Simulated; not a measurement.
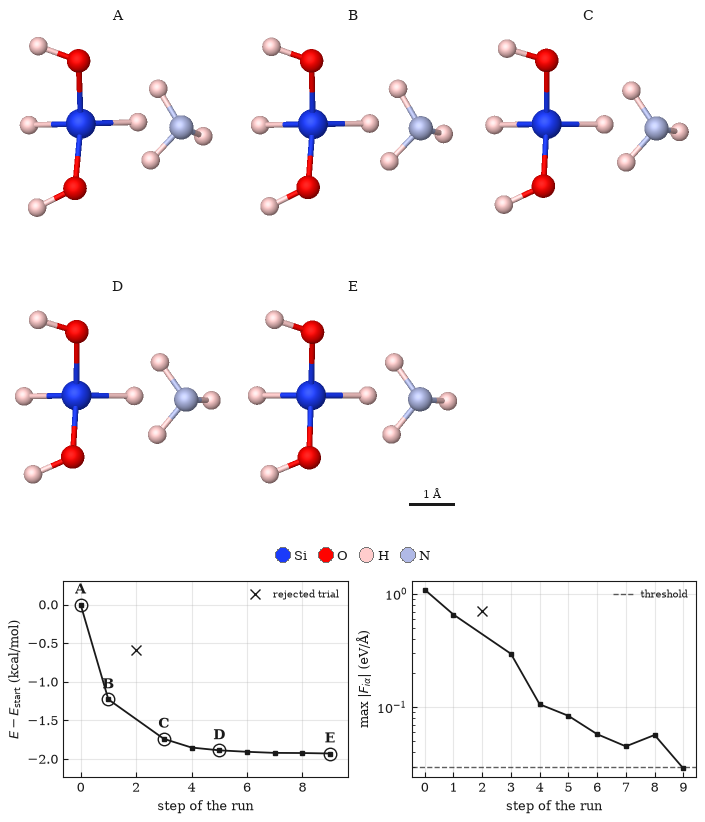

Frames of a relaxation of SiNH$_{7}$O$_{2}$, marked on the history of the run. Style: ball-and-stick. Shown at a tilt.

The run was meant to prepare an end point of a later path (reaction) calculation, from a guessed geometry; whether the relaxed structure still is that end point isn't judged here.

The calculation used RKS PBE-D4/6-31G*. Settings: no spin polarisation; force threshold 0.03 eV/Å; at most 50 steps.

Q: Describe the path.

A: The energy falls by 1.93 kcal/mol in 8 accepted moves (9 points after the start). The largest force component goes from 1.1 to 0.029 eV/Å. The line search rejected the trial step at point 2 of the run, counted from 0. The atom that moves furthest after the best rigid fit is an H atom (0.36 Å). By element the largest moves are H 0.36 Å, N 0.20 Å, Si 0.19 Å, O 0.17 Å. Some distances before and after: O–Si 1.730 → 1.678 Å, H–N 1.022 → 1.028 Å, H–Si 1.513 → 1.508 Å. Bond angles that change, for instance: Si–O–H 109.9° → 114.5°, O–Si–H 110.6° → 107.4°, O–Si–H 105.3° → 107.5°. From step 0 to 1: an H atom moves most (0.19 Å), energy −1.23 kcal/mol. From step 1 to 3: an H atom moves most (0.09 Å), energy −0.51 kcal/mol. From step 3 to 5: an H atom moves most (0.08 Å), energy −0.15 kcal/mol. From step 5 to 9: an H atom moves most (0.08 Å), energy −0.04 kcal/mol.

| step | E − E(0), kcal/mol | largest force component, eV/Å | note |
| --- | --- | --- | --- |
| 0 | 0.00 | 1.0923 |  |
| 1 | -1.23 | 0.6588 |  |
| 2 | -0.58 | 0.7104 | rejected |
| 3 | -1.74 | 0.2968 |  |
| 4 | -1.85 | 0.1064 |  |
| 5 | -1.89 | 0.0841 |  |
| 6 | -1.91 | 0.0579 |  |
| 7 | -1.92 | 0.0452 |  |
| 8 | -1.92 | 0.0570 |  |
| 9 | -1.93 | 0.0289 |  |

Limits of the set-up: the start holds two separate molecules, 2.2 Å apart at their closest, whose relative position is a soft coordinate.

Cost: the PBE-D4/6-31G* relaxation behind this (11 atoms in its input) needed 12 s (wall time) on 2 threads of Intel Xeon Platinum 8488C (Sapphire Rapids), with a peak memory of 0.14 GiB. Command: `dft run input.yaml --threads 2 --pin off --max-ram 3072MiB --backend cpu --events-out ev --progress --plain --runs-dir out`. The host was shared, and the program was a development build.
